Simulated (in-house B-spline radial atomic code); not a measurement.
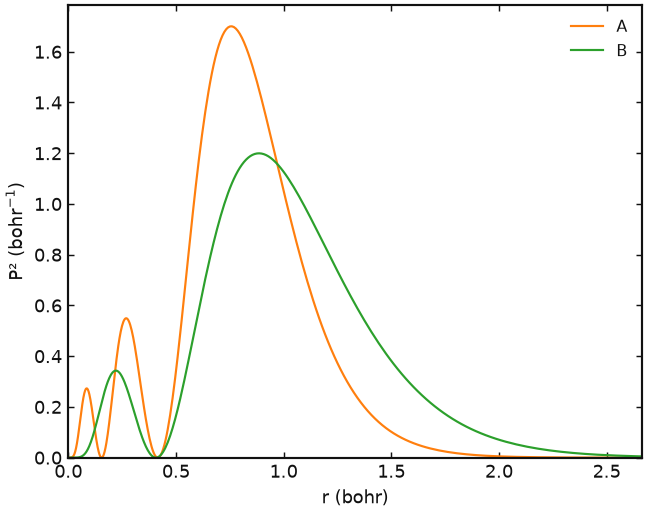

System: the Pu⁸⁺ ion, configuration [Xe] 4f14 5d9 5f3 6s2 6p3 7s1 (high spin). Level of theory: non-relativistic LDA (Slater, VWN5), spin-polarised, spherical fractional occupations, point nucleus, basis-set limit. Computed with an in-house B-spline radial code.

The plot shows the radial probability densities P² of 5d up and 5f up.

Question: Which curve belongs to which orbital?

Answer: A is 5d up; B is 5f up. 5d up: outer maximum at 0.757 bohr, ⟨r⟩ = 0.820 bohr, 2 nodes, eigenvalue −234.7 eV; 5f up: outer maximum at 0.885 bohr, ⟨r⟩ = 1.02 bohr, 1 node, eigenvalue −125.0 eV.

The run behind this needed 0.24 s of wall time on one thread (processor not recorded).
